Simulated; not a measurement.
Single-point calculation, with input and output: AlAs2

System: AlAs2 (P4/nmm, 6 atoms in the cell).
Method: DFT, PBE, plane waves, PAW, no spin polarisation.

The structure was made by swapping elements on the sites of another compound; it need not be a known phase. Figures and captions count atoms from 1; the log counts them from 0 in places.

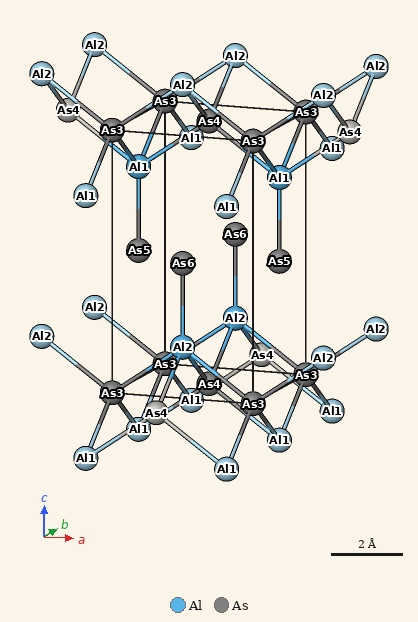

*The input geometry (ball-and-stick view of the cell of the calculation, seen slightly off an axis; neighbours outside the cell are drawn fainter; atoms are numbered from 1 in the order of the input).*

Near neighbours in the crystal (not all of them lie inside the picture): Al has 5 As at 2.42 to 2.58 Å; As has 4 Al at 2.58 Å; As has 1 Al at 2.42 Å.

## Summary

- outcome: converged
- space group (tolerance 0.01 Å): P4/nmm (129)
- electrons treated: 66
- free energy: −20499.4026 eV
- Fermi energy: 7.827 eV
- gap on the k-point mesh: none (metallic)
- pressure: 0.02 GPa
- largest force (length of the vector): 0.004 eV/Å
- hardware: 1 thread of Intel Xeon @ 2.50GHz (Skylake/Cascade Lake), 64 GiB of memory available, shared host
- wall time: 25 s
- peak memory: 0.72 GiB

Settings chosen away from the usual ones: basis.ecutrho_ratio set to 8.

## Input
```yaml
crystal:
  lattice:
    - [4.2435059703, 0.0, 0.0]
    - [0.0, 4.2435059703, 0.0]
    - [0.0, 0.0, 7.5741503938]
  atoms:
    - { symbol: Al, position: [0.0, 0.5, 0.8058424363] }
    - { symbol: Al, position: [0.5, 0.0, 0.1941575637] }
    - { symbol: As, position: [0.0, 0.0, 0.0] }
    - { symbol: As, position: [0.5, 0.5, 0.0] }
    - { symbol: As, position: [0.0, 0.5, 0.4866819473] }
    - { symbol: As, position: [0.5, 0.0, 0.5133180527] }
basis:
  ecutwfc: 420
  ecutrho_ratio: 8
kpoints:
  mp_grid: { grid: [10, 10, 6] }
hamiltonian:
  xc: pbe
scf:
  occupations: { method: gaussian, width: 0.1 }
output:
  forces: true
  eigenvalues: true
  stress: true
```

Launched with:
```bash
dft run input.yaml --threads 1 --pin off --max-ram 2560MiB --backend cpu --events-out ev --progress --plain --runs-dir out
```

## Log
```
Engine: dft, x86_64-unknown-linux-gnu
Pseudopotentials: kind: paw
Pseudopotential: Al, paw, valence charge 3, recommended cutoff 420 eV (normal), Al.paw
Pseudopotential: As, paw, valence charge 15, recommended cutoff 420 eV (normal), As.paw
Functional definition: PBE
  parameter kappa = 0.804
  parameter beta = 0.06672455060314922
  exchange = pbe_x(kappa = kappa, mu = beta*pi^2/3)
  correlation = pbe_c(beta = beta)
Crystal: 6 atoms, lattice volume = 136.390 Å³
Basis set: ecut = 420 eV, 2641 PW (Γ), exchange–correlation on 90×90×144 points (8 copies of the dense FFT grid, shifted against one another)
Bands: 40, of which v1, the nominal top of the filled ones, is band 33 counted from 1 (32 counted from 0)
Symmetry: 16 space group operations
Space group: P4/nmm (ITA 129), of the structure as read, at distance tolerance 5.1e-5 Å
k-points: 84 of 600
Non-local potential: Al, projectors of the file, l = 0: 2, l = 1: 2, l = 2: 1
Non-local potential: As, projectors of the file, l = 0: 2, l = 1: 2, l = 2: 3, l = 3: 1
PAW form: soft (Blöchl's): semilocal exchange-correlation on the pseudo side does not see the compensation charge
PAW one-centre angular grid: Al, 110 points (default); XC on 64 Gauss nodes
PAW one-centre angular grid: As, 590 points (default); XC on 64 Gauss nodes
Initial density: superposition of atomic densities (neutral atoms: chi_scale 0, normalization atom), corrected by the library's trained network
Initial wavefunctions: pseudopotential atomic-orbital guess
Functional: x = pbe(κ = 0.804, μ = 0.2195149727645171), c = pbe(β = 0.06672455060314922)
SCF iter   1: F=—  HF=-20499.406078 eV  |F-HF|=—  |Δ(HF+E_count)|=         —  Δρ=2.24e-3  dr2=3.08e-2  ethr=1.77e-3  ⟨swp⟩=6.1  Hψ=13056  notcnv=0
preconditioner: auto → Kerker (q_TF=auto, 2.417 Å⁻¹)  [metal: Δε(μ)=0.029 eV  Ē_g=8.064 eV  σ=0.100 eV  W_gap=0.16  n_scr=36 (ndim 8)  ℏωp=16.2 eV  f_vac=0.005  D(μ)=1.97/eV (n_scr^D=6)]
SCF iter   2: F=—  HF=-20499.403275 eV  |F-HF|=—  |Δ(HF+E_count)|=   2.80e-3  Δρ=1.23e-3  dr2=7.33e-3  ethr=4.67e-5  ⟨swp⟩=1.0  Hψ=4032  notcnv=0
SCF iter   3: F=—  HF=-20499.402748 eV  |F-HF|=—  |Δ(HF+E_count)|=   5.28e-4  Δρ=3.91e-4  dr2=7.19e-4  ethr=1.11e-5  ⟨swp⟩=2.1  Hψ=5088  notcnv=0
SCF iter   4: F=—  HF=-20499.402575 eV  |F-HF|=—  |Δ(HF+E_count)|=   1.72e-4  Δρ=2.00e-4  dr2=1.06e-4  ethr=1.09e-6  ⟨swp⟩=2.0  Hψ=4421  notcnv=0
SCF iter   5: F=—  HF=-20499.402567 eV  |F-HF|=—  |Δ(HF+E_count)|=   8.30e-6  Δρ=7.05e-5  dr2=1.04e-5  ethr=1.61e-7  ⟨swp⟩=2.0  Hψ=4241  notcnv=0
SCF iter   6: F=—  HF=-20499.402570 eV  |F-HF|=—  |Δ(HF+E_count)|=   3.06e-6  Δρ=2.12e-5  dr2=1.63e-6  ethr=1.58e-8  ⟨swp⟩=2.2  Hψ=5443  notcnv=0
SCF iter   7: F=—  HF=-20499.402571 eV  |F-HF|=—  |Δ(HF+E_count)|=   9.19e-7  Δρ=1.09e-5  dr2=4.02e-7  ethr=2.46e-9  ⟨swp⟩=2.0  Hψ=5971  notcnv=0
SCF iter   8: F=-20499.402571 eV  HF=-20499.402570 eV  |F-HF|=4.78e-8  |Δ(HF+E_count)|=   2.92e-7  Δρ=5.72e-6  dr2=5.69e-8  ethr=1.52e-10  ⟨swp⟩=7.9  Hψ=14659  notcnv=0
SCF 1 converged in 8 iterations: F = -20499.402571 eV  dr2 = 5.69e-8
  greatest PAW one-centre occupation: 0.999 electrons in one spin orbital (limit 2), on the As atom at site 3 (counted from 0), in its partial waves of l = 2
```

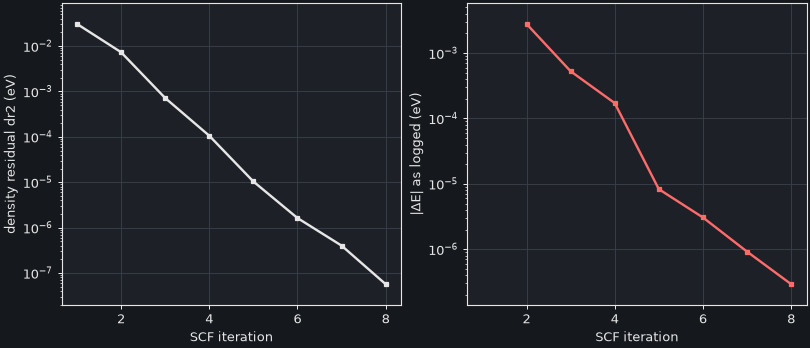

*Convergence of the self-consistent field: density residual dr2 and size of the energy change against the SCF iteration.*

The residual falls at every step.

```
SCF converged after 8 iterations
Free energy (F): -20499.402571 eV
Harris-Foulkes:  -20499.402570 eV  (|F-HF|=4.78e-8)
Internal energy: -20499.392477 eV  (E = F + TS)
E sigma→0 (E₀):  -20499.397524 eV
Entropy (-TS):   -0.010093 eV (-1.682 meV/atom)
Fermi energy:    7.827497 eV
--- Per-component energies (eV) ---
  E_band       = -1047.942094
  E_kinetic    = 453.354513
  E_local      = -7921.500036  (includes V_loc(G=0)·N_el)
  E_nonlocal   = -2662.784599
  E_hartree    = 4265.294557
  E_xc         = -394.677137
  E_vxc        = -372.480308  (∫ρ·V_xc dr)
  E_paw        = -8272.834822  (= ΣΔE_a)
  E_vpaw       = 924.887893  (= ΣTr[D̂ρ^β])
  E_aug_tail   = -0.000007  (compensation charges beyond the density's cutoff)
  E_ewald      = -5966.244947
  E_smearing   = -0.010093  (= −TS)
  E_closure    = -0.000000  (closes the sum)
  Σ components = -20499.402571   (vs F -20499.402571, Δ=0.00e0)
--- Forces (eV/Å), atoms counted from 1 ---
  atom   1  Al     0.00000000     0.00000000    -0.00298318
  atom   2  Al     0.00000000     0.00000000     0.00298318
  atom   3  As     0.00000000     0.00000000     0.00000000
  atom   4  As     0.00000000     0.00000000     0.00000000
  atom   5  As     0.00000000     0.00000000    -0.00387383
  atom   6  As     0.00000000     0.00000000     0.00387383
  max |Σ_I F_I| component: 0.00e0 eV/Å
--- Stress (GPa, compression-positive) ---
        0.018311       0.000000       0.000000
        0.000000       0.018311       0.000000
        0.000000       0.000000       0.013912
  P = ⅓ Tr σ = 0.0168 GPa (0.168 kbar)
--- Band table (eV; the first three rows and the last of 84) ---
  k-point 0: bands = ["-27.8956", "-27.8886", "-27.8665", "-27.8420", "-27.7916", "-27.7916", "-27.7817", "-27.7817", "-27.7607", "-27.7409", "-27.7322", "-27.7182", "-27.7001", "-27.6841", "-27.6368", "-27.6368", "-27.6289", "-27.6289", "-27.6235", "-27.6070", "-5.7118", "-4.1578", "-0.8080", "-0.4692", "1.0794", "3.3038", "3.3038", "5.2590", "5.4077", "5.4077", "6.3549", "7.4312", "8.4785", "8.5755", "8.5755", "9.0267", "11.1422", "11.1422", "11.3525", "11.3525"]
  k-point 1: bands = ["-27.8956", "-27.8886", "-27.8665", "-27.8420", "-27.7916", "-27.7916", "-27.7817", "-27.7817", "-27.7607", "-27.7409", "-27.7323", "-27.7182", "-27.7001", "-27.6841", "-27.6368", "-27.6368", "-27.6289", "-27.6289", "-27.6235", "-27.6070", "-5.6979", "-4.1953", "-0.8079", "-0.4471", "1.2186", "3.3138", "3.3138", "4.6381", "5.3670", "5.3670", "6.7572", "7.4168", "8.3211", "8.6457", "8.6457", "9.5943", "11.1779", "11.1779", "11.4004", "11.4004"]
  k-point 2: bands = ["-27.8956", "-27.8886", "-27.8665", "-27.8420", "-27.7916", "-27.7916", "-27.7817", "-27.7817", "-27.7607", "-27.7409", "-27.7322", "-27.7182", "-27.7001", "-27.6841", "-27.6368", "-27.6368", "-27.6289", "-27.6289", "-27.6235", "-27.6070", "-5.6684", "-4.2701", "-0.8076", "-0.4087", "1.5945", "3.3345", "3.3345", "3.7397", "5.2881", "5.2881", "6.9886", "7.3887", "8.5015", "8.7841", "8.7841", "10.5149", "11.1753", "11.1753", "11.6797", "11.6797"]
  k-point 83: bands = ["-27.8765", "-27.8765", "-27.8712", "-27.8712", "-27.7928", "-27.7928", "-27.7808", "-27.7808", "-27.7484", "-27.7484", "-27.7104", "-27.7104", "-27.7084", "-27.7084", "-27.6377", "-27.6377", "-27.6282", "-27.6282", "-27.6131", "-27.6131", "-3.1799", "-3.1799", "-2.3404", "-2.3404", "0.6593", "0.6593", "3.1695", "3.1695", "5.4036", "5.4036", "5.4519", "5.4519", "8.6085", "8.6085", "9.7587", "9.7587", "11.4093", "11.4093", "12.5977", "12.5977"]
```

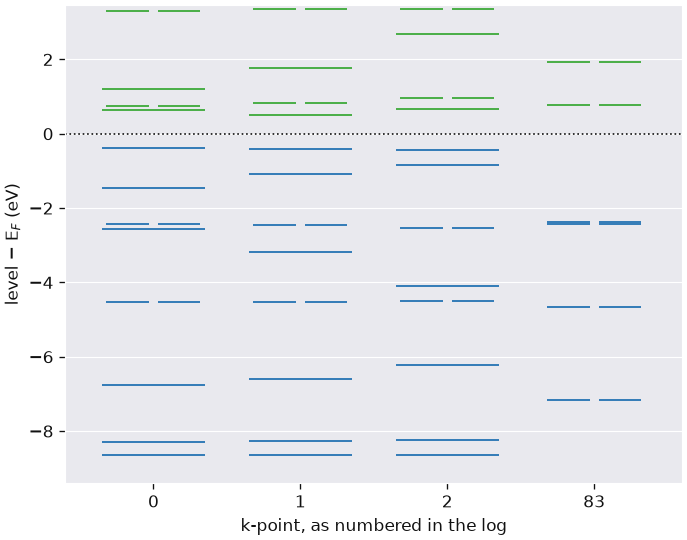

*Kohn–Sham levels near the Fermi level (dotted) at the few k-points that the log prints; levels within 0.02 eV of each other stand side by side.*

The system is metallic on the full mesh.
